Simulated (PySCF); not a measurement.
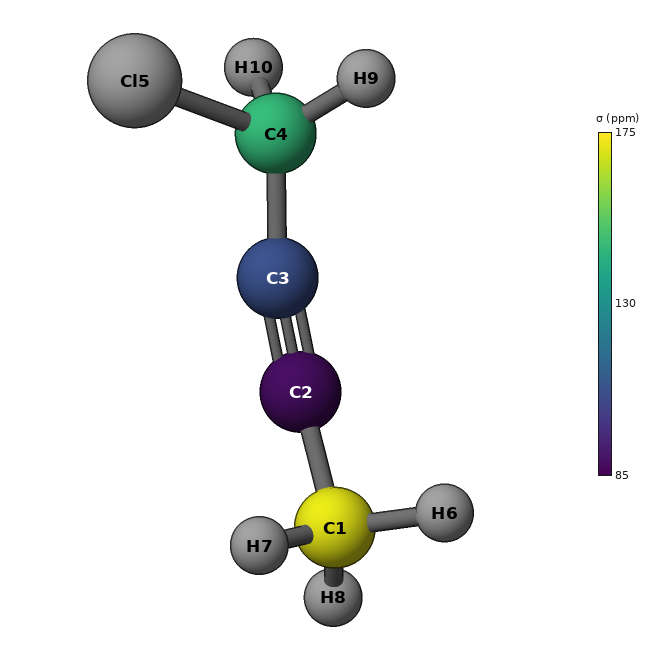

Atoms are coloured by their isotropic NMR shieldings (C only, the others grey). Geometry: a frame of a GFN2-xTB molecular-dynamics simulation, not a minimum. Level of theory: GIAO PBE0/pcSseg-1 NMR shielding, non-relativistic, gas phase (PySCF 2.14.0).

Question: Which C atom is the most shielded (lowest chemical shift)?

Answer: C1 (171.3 ppm).

Question: Which C atom is the least shielded (highest chemical shift)?

Answer: C2 (88.4 ppm).

Question: How wide is the range of C shifts?

Answer: 82.9 ppm.

List the isotropic NMR shieldings of the C atoms.

```tsv
atom	σ (ppm)
C1	171.3
C2	88.4
C3	107.4
C4	144.9
```

The PBE0/pcSseg-1 NMR shielding run behind this (10 atoms in its input) took 17 s of wall time on one thread (processor not recorded).
